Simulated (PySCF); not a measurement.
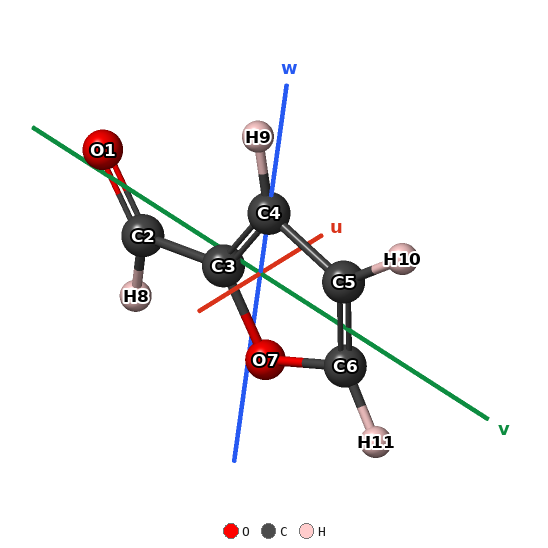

The lines u, v and w are the principal axes of the static dipole polarisability. Geometry: a frame of a GFN2-xTB molecular-dynamics simulation, not a minimum. Computed with PBE0/def2-SVPD (PySCF 2.14.0).

### Along which axis is the molecule most polarisable, and along which least?

Most along v (close to the long direction O1···C6), least along u.

### Give the three principal values.

u 39.0, v 93.1, w 65.1 bohr³; mean 65.7, anisotropy 46.9 bohr³.

Run time: the TDDFT PBE0/def2-SVPD run behind this (11 atoms in its input) took 36 s on one thread of AMD EPYC, with a peak memory of 0.73 GiB. The host was shared, so the time is rough.
